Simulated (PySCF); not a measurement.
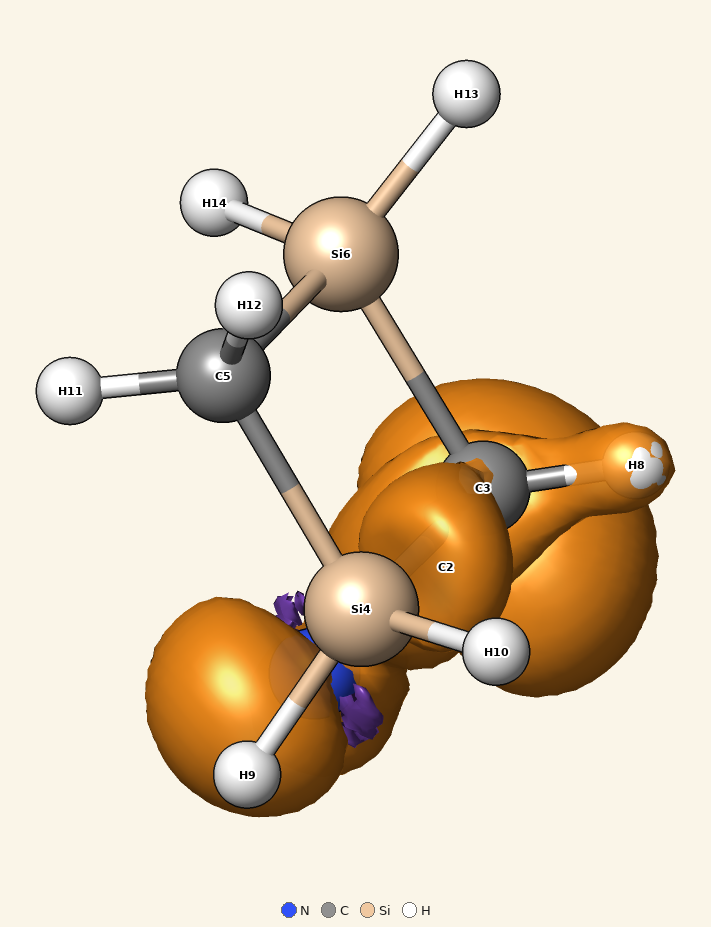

The picture shows: C3H8NSi2 (SMILES [H]/N=[C]/C1[SiH2]C[SiH2]1) (doublet). Isosurfaces of the spin density at +0.02 (orange) and −0.02 e/Å³ (purple), seen at an oblique angle.

Geometry: GFN2-xTB.

Method: UKS B3LYP, pcH-1 on C H N Si, non-relativistic, mean-field spin-orbit, GIAO in PySCF 2.14.0, density-fitted response routines.

```xyz
14

N    -2.3810   -0.1720    0.9469
C    -1.9529   -0.3176   -0.2144
C    -0.6256   -0.5196   -0.6903
Si    0.7207   -1.1534    0.5962
C     1.6116    0.5277    0.3442
Si    0.3215    1.1611   -0.9163
H    -3.3667    0.0126    1.0957
H    -0.6423   -1.0915   -1.6182
H     0.1652   -1.3828    1.9229
H     1.4779   -2.3082    0.1062
H     1.6756    1.1298    1.2467
H     2.6223    0.4474   -0.0474
H     0.8189    1.3296   -2.2844
H    -0.4460    2.3363   -0.5099
```

Question: Describe the spin distribution.

Answer: The unpaired spin (1 electron) lies mostly on C2 (about 0.6), N1 (about 0.2) and C3 (about 0.1), in electrons by Hirshfeld's partition.

The PySCF run behind this (14 atoms in its input) took 66 s of wall time on one thread of Arm Neoverse V1, with a peak memory of 0.89 GiB. The host was shared with other jobs.
